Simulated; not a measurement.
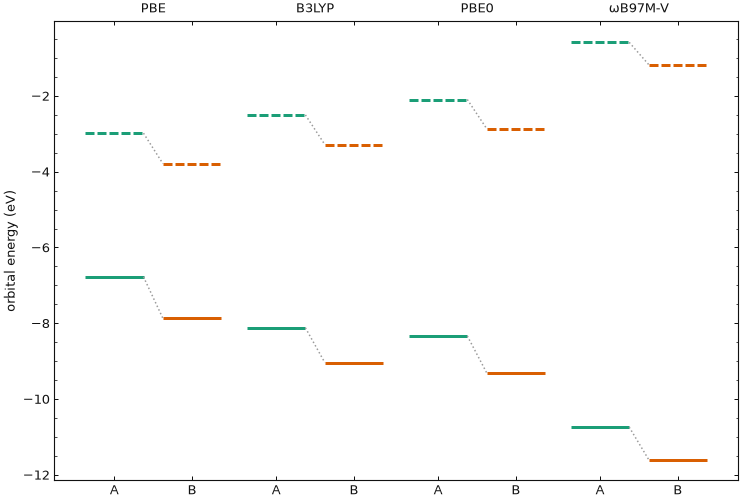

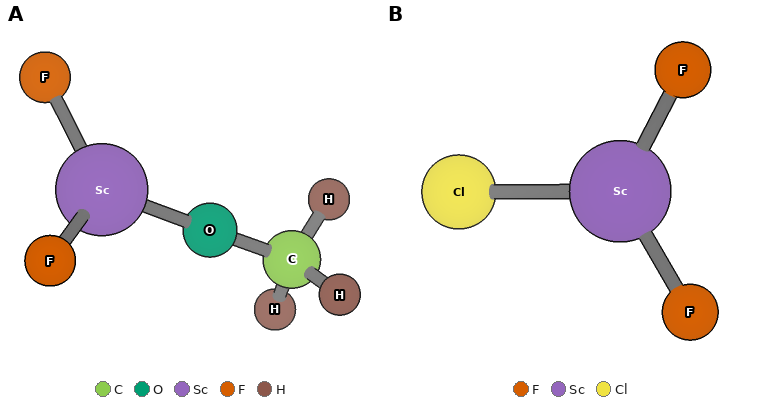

One change: A, CH₃F₂OSc (SMILES C[O][Sc]([F])[F]), becomes B, ScClF₂ (SMILES [F][Sc]([F])[Cl]). CH₃O (bound through O) on Sc is replaced by Cl. HOMO (solid) and LUMO (dashed) computed in def2-TZVPP at PBE0-D4/def2-TZVP geometries, both minima by their frequencies, gas phase.

> What does the change do to HOMO and LUMO?

PBE: the HOMO falls by 1.10 eV, the LUMO falls by 0.81 eV, and the separation goes from 3.79 to 4.08 eV. B3LYP: the HOMO falls by 0.92 eV, the LUMO falls by 0.78 eV, and the separation goes from 5.62 to 5.75 eV. PBE0: the HOMO falls by 0.98 eV, the LUMO falls by 0.77 eV, and the separation goes from 6.24 to 6.44 eV. ωB97M-V: the HOMO falls by 0.86 eV, the LUMO falls by 0.58 eV, and the separation goes from 10.15 to 10.42 eV.

> Do the functionals agree on the effect?

They agree on the direction for both levels; the HOMO shift lies between −1.10 and −0.86 eV and the LUMO shift between −0.81 and −0.58 eV, while the separations themselves differ by up to 6.4 eV between functionals.

Note: one conformer of each flexible molecule.
